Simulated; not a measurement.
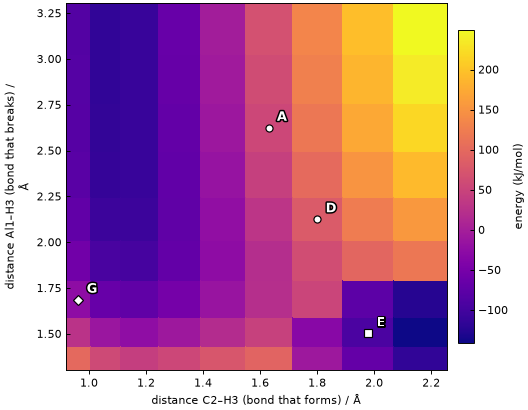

The reacting system CH₅Al (fragments CH₅Al where the first distance is long, AlH + CH₄ where the second is long). First axis: distance C2–H3 (bond that forms). Second axis: distance Al1–H3 (bond that breaks). Relaxed at each point: all other coordinates. The grid has 9 × 9 points. Points are written as (first, second). All energies are given in kJ/mol relative to a guessed transition structure relaxed with its forming and breaking bonds held. Energies and slopes of some neighbouring points disagree (a jump in structure or state, or too coarse a mesh). The reference is spin-restricted, so regions where a bond is pulled apart into radicals lie too high. Method: RKS r2SCAN-D4/def2-TZVP.

Drawn: one coloured cell a grid point, lettered points.

> Rank the lettered points by energy, lowest first.

E (−93 kJ/mol), G (−26 kJ/mol), A (54 kJ/mol), D (81 kJ/mol).

Timing: the run behind this (7 atoms in its input) took 12 min (wall time) on one thread of Arm Neoverse V2. The host was shared, and the program was a development build.
